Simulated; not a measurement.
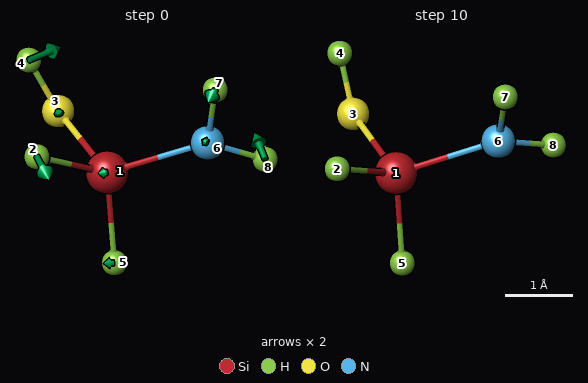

The structure of SiNH5O before (left) and after (right) a relaxation, at one scale. The green arrows give the displacements, 2 times their true length.

The picture is a ball-and-stick view, seen at a tilt.

The run was meant to prepare an end point of a later path (reaction) calculation, from a guessed geometry; whether the relaxed structure still is that end point isn't judged here.

Method: RKS PBE0-D4/def2-SVP. (no spin polarisation; force threshold 0.03 eV/Å; at most 50 steps)

### Describe what moved and what it gained.

H4 moves most after the best rigid fit: 0.35 Å. By element the largest moves are H 0.35 Å, Si 0.08 Å, O 0.07 Å, N 0.06 Å. Among the contacts that change: Si1–H2 1.455 → 1.495 Å, Si1–O3 1.662 → 1.671 Å, Si1–N6 1.710 → 1.719 Å. Bond angles that change, for instance: H2–Si1–O3 92.7° → 110.2°, H2–Si1–N6 111.0° → 104.9°, H2–Si1–H5 117.3° → 112.9°. The energy falls by 0.233 eV in 9 accepted moves (10 points after the start). The largest force component goes from 1 to 0.024 eV/Å. The line search rejected the trial step at point 6 of the run, counted from 0.

Timing: the PBE0-D4/def2-SVP relaxation behind this (8 atoms in its input) needed 13 s of wall time on one thread of Intel Xeon 6975P-C (Granite Rapids), with a peak memory of 0.16 GiB. The host was shared, so the time is rough. The program was a development build.
